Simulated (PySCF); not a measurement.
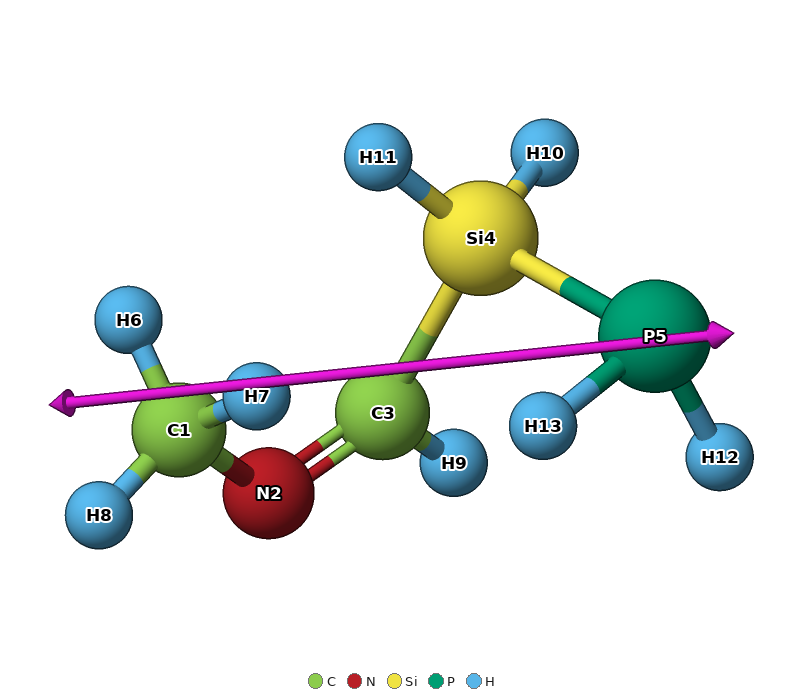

The double arrow shows the direction of the transition dipole to excited singlet state 2 (its length means nothing). Geometry: a frame of a GFN2-xTB molecular-dynamics simulation, not a minimum. Properties computed with TDDFT PBE0/def2-SVPD, vertical, gas phase, core orbitals frozen in the response (PySCF 2.14.0).

How is the transition polarised?

Close to the long direction C1···P5.

Give its energy, strength and character.

5.49 eV (226 nm), oscillator strength 0.13, mainly HOMO−1 → LUMO (weight 0.75); transition dipole 2.52 D.

The TDDFT PBE0/def2-SVPD run behind this (13 atoms in its input) took 45 s (wall time) on one thread (processor not recorded).
